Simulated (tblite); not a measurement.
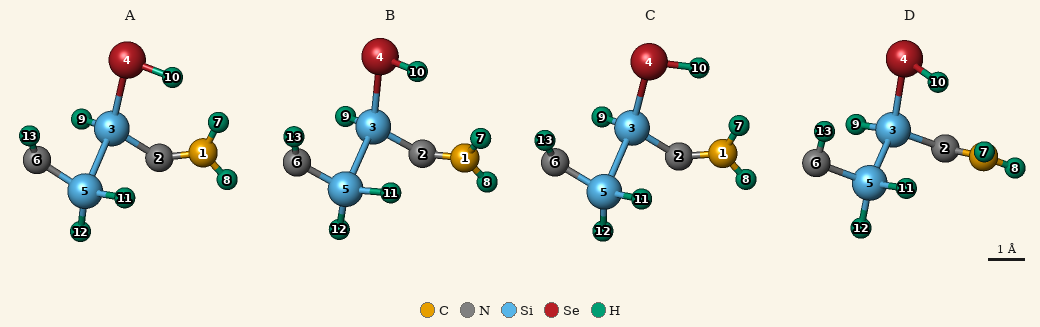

4 geometries from one relaxation of CH7N2SeSi2 (multiplicity 2), in shuffled order. A ball-and-stick model, seen at a tilt.

Computed with GFN2-xTB geometry optimisation, gas phase (tblite 0.8.0). 

Question: Order the frames from highest to lowest energy.

Answer: D, B, A, C. They are steps 0, 35, 91, 137, at +103.3 kJ/mol, +6.23 kJ/mol, +1.48 kJ/mol relative to the last. The atom that moves furthest after the best rigid fit is H10 (1.03 Å). Largest moves by element: H 1.03 Å, Se 0.52 Å, N 0.52 Å, Si 0.40 Å, C 0.10 Å. Among the contacts that change: Si3–Si5 2.244 → 2.479 Å, Si5–N6 1.795 → 1.634 Å, Se4–H10 1.548 → 1.443 Å, N2–Si3 1.761 → 1.691 Å. Bond angles that change, for instance: Si3–Si5–N6 109.4° → 84.9°, N6–Si5–H11 109.7° → 132.4°, Si5–N6–H13 106.5° → 125.6°. Groups turn about Si3–Se4 by about 65°, N2–Si3 by about 45°. Over 137 geometry steps the energy falls by 103.3 kJ/mol. Cost: 1.1 s on 1 thread of Arm Neoverse V1 (shared host).
